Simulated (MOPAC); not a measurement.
Geometry relaxation, with input and output: NbNH2Cl2O (charge +1) (part 1 of 2)

- system: NbNH2Cl2O, charge +1, multiplicity 2
- method: PM7, unrestricted, dispersion built in (MOPAC 23.2.5)

The geometry was optimised with PM7.

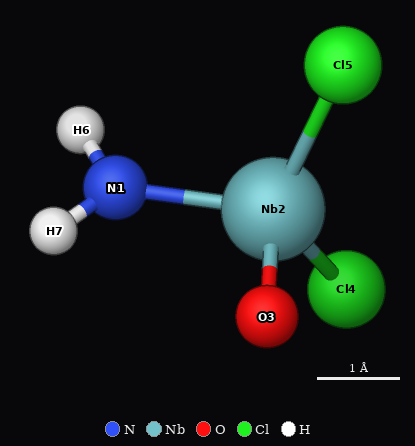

*The input geometry (ball-and-stick view, seen at a tilt; atoms are numbered from 1 in the order of the input). Sticks mark near contacts.*

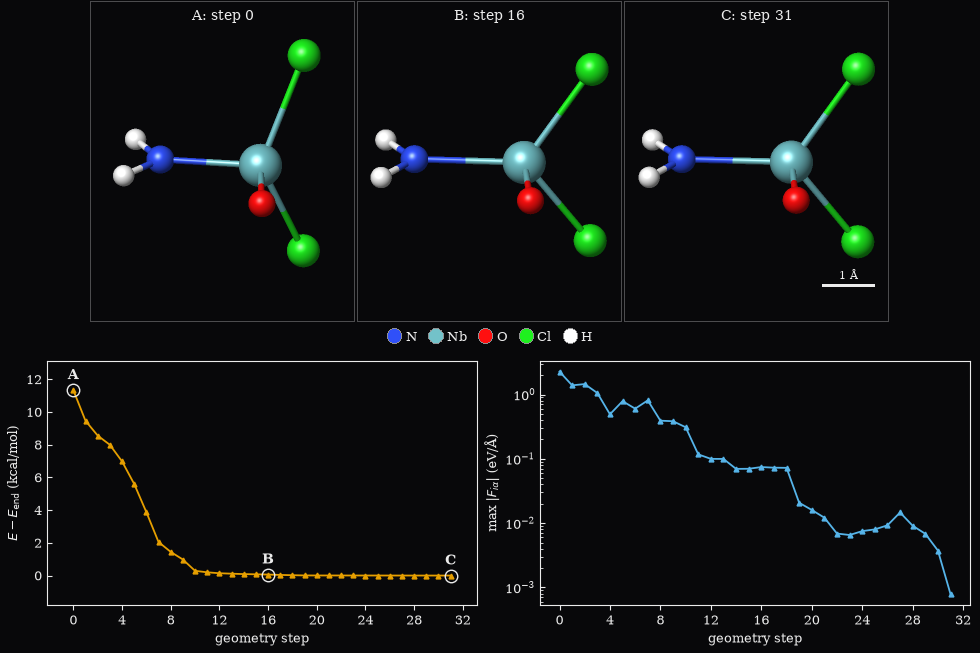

*Frames of the relaxation (ball-and-stick view, seen at a tilt) above the curves, on which the letters mark them (steps are counted from 0).*

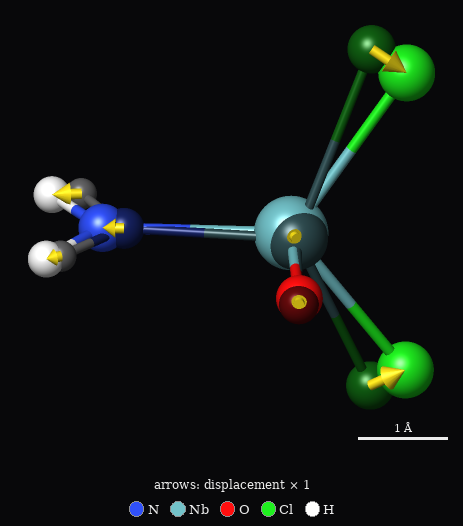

*Start (faint) and end (solid) with the displacements as yellow arrows, at true length (ball-and-stick view, seen at a tilt). The two geometries are laid on each other by the best rigid fit.*

The largest moves after the best rigid fit, 0.48 Å, are those of Cl4 and Cl5. By element the largest moves are Cl 0.48 Å, H 0.34 Å, N 0.24 Å, Nb 0.16 Å, O 0.15 Å. Among the contacts that change: N1–Nb2 1.971 → 2.143 Å, Nb2–Cl4 2.344 → 2.297 Å, Nb2–O3 1.738 → 1.731 Å. Among the angles that change: Cl4–Nb2–Cl5 128.6° → 108.6°, N1–Nb2–Cl4 109.1° → 123.9°, O3–Nb2–Cl4 103.5° → 96.1°. After 31 geometry steps the energy has fallen by 11.3 kcal/mol. The largest force component goes from 2.3 to 0.00079 eV/Å. (Atoms are counted from 1 in the order of the input.)

The input that produced these results follows, with the program's output.

Input file (calc.mop)
```
PM7 CHARGE=1 CYCLES=300 DISP GNORM=0.05 UHF AUX(PRECISION=6) T=10M THREADS=1
Cl2H2NNbO

N -0.617199 1 0.469902 1 0.917879 1
Nb 0.362506 1 -0.290026 1 -0.614360 1
O 1.560382 1 -1.182711 1 0.272878 1
Cl -0.944629 1 -1.963217 1 -1.608273 1
Cl 1.601333 1 1.408667 1 -1.651538 1
H -1.440058 1 1.088846 1 0.852237 1
H -0.407198 1 0.325221 1 1.917436 1
```

Command:
```bash
mopac calc.mop
```

What the program printed
```
MOPAC v23.2.5
PM7 CALCULATION RESULTS

 *  PM7        - The PM7 Hamiltonian to be used
 *  UHF        - UNRESTRICTED HARTREE-FOCK CALCULATION
 *
 *
 *
 *                 CHARGE ON SYSTEM = +1
 *
 *
 *
 *  THREADS=1  - MULTI-THREADING NOT USED
 *  CYCLES=    - DO A MAXIMUM OF 300 STEPS
 *  GNORM      - EXIT WHEN GRADIENT NORM DROPS BELOW 0.050
 *  AUX        - OUTPUT AUXILIARY INFORMATION
 *  DISP       - PRINT DISPERSION AND HYDROGEN BOND ENERGIES
PM7 CHARGE=1 CYCLES=300 DISP GNORM=0.05 UHF AUX(PRECISION=6) T=10M THREADS=1
 Cl2H2NNbO

   ATOM   CHEMICAL          X               Y               Z
  NUMBER   SYMBOL      (ANGSTROMS)     (ANGSTROMS)     (ANGSTROMS)

     1       N         -0.61719900  *   0.46990200  *   0.91787900  *
     2      Nb          0.36250600  *  -0.29002600  *  -0.61436000  *
     3       O          1.56038200  *  -1.18271100  *   0.27287800  *
     4      Cl         -0.94462900  *  -1.96321700  *  -1.60827300  *
     5      Cl          1.60133300  *   1.40866700  *  -1.65153800  *
     6       H         -1.44005800  *   1.08884600  *   0.85223700  *
     7       H         -0.40719800  *   0.32522100  *   1.91743600  *

          CARTESIAN COORDINATES

    NO.       ATOM           X           Y           Z

     1         N         -0.6172      0.4699      0.9179
     2        Nb          0.3625     -0.2900     -0.6144
     3         O          1.5604     -1.1827      0.2729
     4        Cl         -0.9446     -1.9632     -1.6083
     5        Cl          1.6013      1.4087     -1.6515
     6         H         -1.4401      1.0888      0.8522
     7         H         -0.4072      0.3252      1.9174

           Empirical Formula: H2 N O Nb Cl2  =     7 atoms

      MOLECULAR POINT GROUP   :   Cs

          UHF CALCULATION, NO. OF ALPHA ELECTRONS =   16
                           NO. OF BETA  ELECTRONS =   15

          Geometry optimization using EF

 ALL CONVERGERS ARE NOW FORCED ON
 SHIFT=10, PULAY ON, CAMP-KING ON
 AND ITERATION COUNTER RESET

          DIAGONAL MATRIX USED AS START HESSIAN

 CYCLE:     1 TIME:   0.922 TIME LEFT:  9.98M  GRAD.:    84.112 HEAT:  84.81255

 ALL CONVERGERS ARE NOW FORCED ON
 SHIFT=10, PULAY ON, CAMP-KING ON
 AND ITERATION COUNTER RESET

 CYCLE:     2 TIME:   0.914 TIME LEFT:  9.97M  GRAD.:    60.466 HEAT:  82.94049
 CYCLE:     3 TIME:   0.016 TIME LEFT:  9.97M  GRAD.:    59.965 HEAT:  82.03586
 CYCLE:     4 TIME:   0.000 TIME LEFT:  9.97M  GRAD.:    44.607 HEAT:  81.47092

 ALL CONVERGERS ARE NOW FORCED ON
 SHIFT=10, PULAY ON, CAMP-KING ON
 AND ITERATION COUNTER RESET

 CYCLE:     5 TIME:   0.914 TIME LEFT:  9.95M  GRAD.:    25.779 HEAT:  80.45979
 CYCLE:     6 TIME:   0.008 TIME LEFT:  9.95M  GRAD.:    30.180 HEAT:  79.07699
 CYCLE:     7 TIME:   0.008 TIME LEFT:  9.95M  GRAD.:    25.720 HEAT:  77.35220

 ALL CONVERGERS ARE NOW FORCED ON
 SHIFT=10, PULAY ON, CAMP-KING ON
 AND ITERATION COUNTER RESET

 CYCLE:     8 TIME:   0.914 TIME LEFT:  9.94M  GRAD.:    33.705 HEAT:  75.52671
 CYCLE:     9 TIME:   0.008 TIME LEFT:  9.94M  GRAD.:    16.577 HEAT:  74.92194

 ALL CONVERGERS ARE NOW FORCED ON
 SHIFT=10, PULAY ON, CAMP-KING ON
 AND ITERATION COUNTER RESET

 CYCLE:    10 TIME:   0.914 TIME LEFT:  9.92M  GRAD.:    16.672 HEAT:  74.45408
 CYCLE:    11 TIME:   0.000 TIME LEFT:  9.92M  GRAD.:    13.316 HEAT:  73.76399

 ALL CONVERGERS ARE NOW FORCED ON
 SHIFT=10, PULAY ON, CAMP-KING ON
 AND ITERATION COUNTER RESET

 CYCLE:    12 TIME:   1.312 TIME LEFT:  9.90M  GRAD.:     5.484 HEAT:  73.67223
 CYCLE:    13 TIME:   0.008 TIME LEFT:  9.90M  GRAD.:     4.827 HEAT:  73.61582
 CYCLE:    14 TIME:   0.008 TIME LEFT:  9.90M  GRAD.:     4.515 HEAT:  73.58868
 CYCLE:    15 TIME:   0.000 TIME LEFT:  9.90M  GRAD.:     3.395 HEAT:  73.56317

 ALL CONVERGERS ARE NOW FORCED ON
 SHIFT=10, PULAY ON, CAMP-KING ON
 AND ITERATION COUNTER RESET

 CYCLE:    16 TIME:   0.914 TIME LEFT:  9.89M  GRAD.:     2.812 HEAT:  73.55048
 CYCLE:    17 TIME:   0.008 TIME LEFT:  9.89M  GRAD.:     2.788 HEAT:  73.53420
 CYCLE:    18 TIME:   0.008 TIME LEFT:  9.89M  GRAD.:     3.204 HEAT:  73.51233
 CYCLE:    19 TIME:   0.000 TIME LEFT:  9.89M  GRAD.:     2.676 HEAT:  73.49509
 CYCLE:    20 TIME:   0.008 TIME LEFT:  9.89M  GRAD.:     1.040 HEAT:  73.48161

 ALL CONVERGERS ARE NOW FORCED ON
 SHIFT=10, PULAY ON, CAMP-KING ON
 AND ITERATION COUNTER RESET

 CYCLE:    21 TIME:   0.914 TIME LEFT:  9.87M  GRAD.:     0.721 HEAT:  73.47909
 CYCLE:    22 TIME:   0.008 TIME LEFT:  9.87M  GRAD.:     0.744 HEAT:  73.47828
 CYCLE:    23 TIME:   0.000 TIME LEFT:  9.87M  GRAD.:     0.418 HEAT:  73.47785
 CYCLE:    24 TIME:   0.008 TIME LEFT:  9.87M  GRAD.:     0.412 HEAT:  73.47743
 CYCLE:    25 TIME:   0.000 TIME LEFT:  9.87M  GRAD.:     0.466 HEAT:  73.47704
 CYCLE:    26 TIME:   0.008 TIME LEFT:  9.87M  GRAD.:     0.466 HEAT:  73.47655

 ALL CONVERGERS ARE NOW FORCED ON
 SHIFT=10, PULAY ON, CAMP-KING ON
 AND ITERATION COUNTER RESET

 CYCLE:    27 TIME:   0.914 TIME LEFT:  9.85M  GRAD.:     0.473 HEAT:  73.47556
 CYCLE:    28 TIME:   0.008 TIME LEFT:  9.85M  GRAD.:     0.724 HEAT:  73.47525
 CYCLE:    29 TIME:   0.000 TIME LEFT:  9.85M  GRAD.:     0.394 HEAT:  73.47460
 CYCLE:    30 TIME:   0.008 TIME LEFT:  9.85M  GRAD.:     0.297 HEAT:  73.47454

 ALL CONVERGERS ARE NOW FORCED ON
 SHIFT=10, PULAY ON, CAMP-KING ON
 AND ITERATION COUNTER RESET

 CYCLE:    31 TIME:   1.281 TIME LEFT:  9.83M  GRAD.:     0.154 HEAT:  73.47387
 CYCLE:    32 TIME:   0.008 TIME LEFT:  9.83M  GRAD.:     0.035 HEAT:  73.47374

     GRADIENT =  0.03469 IS LESS THAN CUTOFF =  0.05000

 -------------------------------------------------------------------------------
 PM7 CHARGE=1 CYCLES=300 DISP GNORM=0.05 UHF AUX(PRECISION=6) T=10M THREADS=1
 Cl2H2NNbO

     GEOMETRY OPTIMISED USING EIGENVECTOR FOLLOWING (EF).
     SCF FIELD WAS ACHIEVED

                              PM7 CALCULATION

          FINAL HEAT OF FORMATION =         73.47375 KCAL/MOL =     307.41418 KJ/MOL

          TOTAL ENERGY            =     -27047.89764 KCAL/MOL = ELECTRONIC ENERGY + CORE-CORE REPULSION
          ENERGY OF ATOMS         =      27122.11972 KCAL/MOL
                              SUM =         74.22208 KCAL/MOL
          DISPERSION ENERGY       =         -0.74833 KCAL/MOL
                              SUM =         73.47375 KCAL/MOL = FINAL HEAT OF FORMATION

          TOTAL ENERGY            =      -1172.90785 EV
          ELECTRONIC ENERGY       =      -3093.60449 EV
          CORE-CORE REPULSION     =       1920.69664 EV
          COSMO AREA              =        157.13 SQUARE ANGSTROMS
          COSMO VOLUME            =        173.78 CUBIC ANGSTROMS

          GRADIENT NORM           =          0.03469          =       0.01311 PER ATOM
          IONIZATION POTENTIAL    =         15.482798 EV
          ALPHA SOMO LUMO (EV)    =        -15.488 -5.043
          BETA  SOMO LUMO (EV)    =        -15.483 -8.166
          NO. OF ALPHA ELECTRONS  =         16
          NO. OF BETA  ELECTRONS  =         15
          MOLECULAR WEIGHT        =        195.8343         POINT GROUP:  Cs

          MOLECULAR DIMENSIONS (Angstroms)

            Atom       Atom       Distance
            H     7   Cl     5     4.60364
            H     6   Cl     4     3.60905
            O     3   Cl     4     2.57734

          SCF CALCULATIONS        =         37

          WALL-CLOCK TIME         =     10.047 SECONDS
          COMPUTATION TIME        =      9.983 SECONDS

   ATOM   CHEMICAL          X               Y               Z
  NUMBER   SYMBOL      (ANGSTROMS)     (ANGSTROMS)     (ANGSTROMS)

     1       N         -0.68852791  *   0.52854815  *   1.25908771  *
     2      Nb          0.21984094  *  -0.18099363  *  -0.54774761  *
     3       O          1.46371122  *  -1.11002779  *   0.21806775  *
     4      Cl         -0.62286595  *  -1.89978687  *  -1.81809321  *
     5      Cl          1.62486417  *   1.07775189  *  -1.85922686  *
     6       H         -1.50495674  *   1.15420458  *   1.33790330  *
     7       H         -0.36941028  *   0.29125450  *   2.21481498  *

                             CARTESIAN COORDINATES

   1    N       -0.688527906     0.528548147     1.259087709
   2   Nb        0.219840944    -0.180993631    -0.547747613
   3    O        1.463711223    -1.110027787     0.218067754
   4   Cl       -0.622865951    -1.899786872    -1.818093215
   5   Cl        1.624864167     1.077751891    -1.859226859
   6    H       -1.504956736     1.154204585     1.337903296
   7    H       -0.369410277     0.291254500     2.214814980

           Empirical Formula: H2 N O Nb Cl2  =     7 atoms

      MOLECULAR POINT GROUP   :   Cs

          ALPHA EIGENVALUES
 -41.49403 -33.31311 -30.06810 -29.64665 -23.87578 -22.52234 -20.08201 -19.60433
 -19.29143 -18.60761 -17.21664 -16.91025 -16.05850 -15.66694 -15.65496 -15.48759
  -5.04290  -4.84643  -4.54793  -4.46241  -3.96568  -2.36154  -1.12767  -0.48598
   6.26873   6.26997   6.31700  64.63070  64.67534  65.24247  65.26092  65.36320
  65.41114  65.43281  65.94848  66.15645  66.98775

           BETA EIGENVALUES
 -39.14947 -33.22232 -29.67871 -29.24144 -23.29080 -22.04185 -19.30519 -19.29573
 -18.55394 -17.78147 -17.13932 -15.75864 -15.63283 -15.61979 -15.48280  -8.16590
  -5.01765  -4.62835  -4.52901  -4.23342  -3.72668  -2.39363  -0.72911  -0.10614
   5.97816   5.98374   6.16019  64.64147  64.68426  65.24640  65.26541  65.41943
  65.47053  65.51201  66.00799  66.21831  67.06273
```
